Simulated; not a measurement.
# Dielectric screening across SiC (10-10), 6 units

SiC (10-10), 6 units in a weak electric field along the normal (r²SCAN in the unnamed code), with the atoms relaxed in the field. The curve is the change of the local field over that of the applied one, averaged over planes and then over 2.7 Å along z; ticks mark the 12 atomic layers.

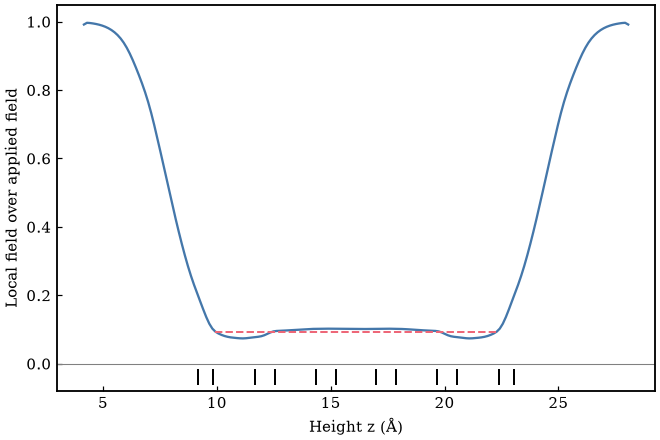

At the edges of the plot the field comes close to the applied one. In the middle it averages 0.09 of the applied field (dashed), whose inverse, about 11, is a rough figure for the permittivity of the interior across the layers, from electrons and atoms together. Whether such a sheet can be made isn't tested here.

Unless a measurement is named, the values are calculated.

Measured cost of this study's runs, whether or not they are used above (unnamed code, relaxation of atoms, r2SCAN, SiC, 24 atoms, k-mesh 8×6×1, cutoff 500 eV): 2 runs, 1.8 min each, on 4 threads of Intel Xeon Platinum 8488C (Sapphire Rapids), shared host.
